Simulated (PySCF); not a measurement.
**Atomic calculation for Zr**

Zr, configuration 1s2 2s2 2p6 3s2 3p6 3d10 4s2 4p6 4d2 5s2, multiplicity 3. Computed at this level: unrestricted HF, jorge-DZP-DKH, non-relativistic, point nucleus (PySCF).

Outcome:

```
                                             quantity                                                                 value
                                              outcome                                                             converged
                                         total energy                                                    −3520.8271 hartree
                                       kinetic energy                                                     3504.1844 hartree
−E/T (1 by the virial theorem at the basis-set limit)                                                                1.0047
                                                 ⟨S²⟩                                                                 2.009
                                                 ⟨L²⟩                                                                 12.04
                                       SCF iterations                                                                     6
                                             hardware  1 thread of Arm Neoverse V1, 23 GiB of memory available, shared host
```

What is odd here:

This input holds a deliberate oddity: basis contracted for another Hamiltonian. The program ran to the end. Its numbers are those of this setting; this run alone doesn't show how far the oddity moves them. Relativity is left out, which matters for an atom this heavy.

Input:
```python
from pyscf import gto, scf, dft, mp, cc
import basis_set_exchange as bse
mol = gto.M(atom="Zr 0 0 0", charge=0, spin=2, symmetry="D2h",
            basis=gto.basis.parse(bse.get_basis("jorge-DZP-DKH", elements=["Zr"], fmt="nwchem", header=False)))
mf = scf.UHF(mol)
mf.irrep_nelec = {'Ag': (8, 7), 'B1g': (2, 1), 'B2g': (1, 1), 'B3g': (1, 1), 'B1u': (3, 3), 'B2u': (3, 3), 'B3u': (3, 3)}
mf.kernel()
```

The script is an equivalent of what the driver set up; the driver started from orbitals of its own, so the log can be shorter than this script's would be, and it computed the properties (radii, ⟨L²⟩, response) afterwards. It held the occupations shell by shell, which the script's counts by irreducible representation don't always enforce.

Launched within a batch (the task file carries these settings):
```bash
OMP_NUM_THREADS=1 python <driver script> TASK.json OUT
```

Log (extracts):
```
damping factor = 0
level_shift factor = 0
DIIS = <class 'pyscf.scf.diis.CDIIS'>
diis_start_cycle = 1
diis_space = 10
diis_damp = 0
SCF conv_tol = 1e-09
SCF conv_tol_grad = None
number electrons alpha = 21  beta = 19
cycle= 1 E= -3520.82693311593  delta_E= -0.00384  |g|= 0.016  |ddm|= 0.0689
cycle= 2 E= -3520.82705648325  delta_E= -0.000123  |g|= 0.00293  |ddm|= 0.0125
cycle= 3 E= -3520.82706091442  delta_E= -4.43e-06  |g|= 0.000169  |ddm|= 0.00301
cycle= 4 E= -3520.82706093328  delta_E= -1.89e-08  |g|= 5.25e-05  |ddm|= 0.000365
cycle= 5 E= -3520.82706093613  delta_E= -2.85e-09  |g|= 5.98e-06  |ddm|= 0.000276
cycle= 6 E= -3520.82706093619  delta_E= -6.64e-11  |g|= 1.16e-06  |ddm|= 5.8e-05
converged SCF energy = -3520.82706093619  <S^2> = 2.0091944  2S+1 = 3.0061234
```

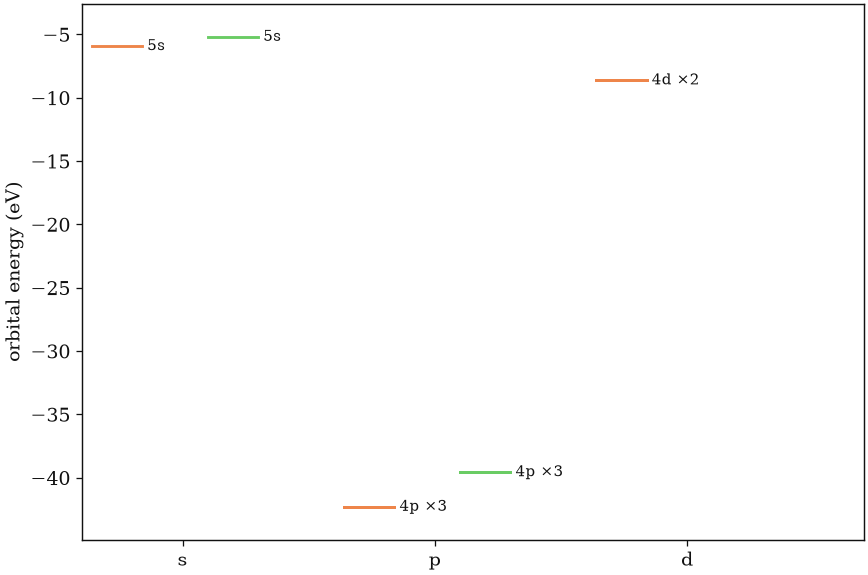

*Orbital energies of the mean field, from the top down to −42.3 eV, by angular momentum, α spin at the left of each column and β at the right; ×n counts the orbitals under one label.*

The highest filled orbital is 5s β at −5.19 eV, the lowest empty one p α at 2.35 eV.

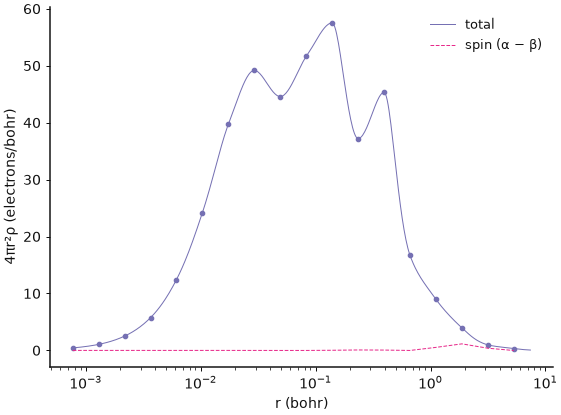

*Spherically averaged radial density 4πr²ρ of the mean field and its spin part; markers are the stored points, which are sparse, and the line is a monotone interpolation between them.*

The largest stored value is 57.5 electrons/bohr at r = 0.14 bohr. Root-mean-square radii of the shells: 3s 0.499, 3p 0.502, 4s 1.33, 4p 1.48, 4d 2.26, 5s 4.50 bohr.

Timing: the PySCF run behind this took 0.24 s of wall time on one thread of Arm Neoverse V1. The machine was shared, so the time is rough. Work shared with other runs, such as the integrals, isn't counted.
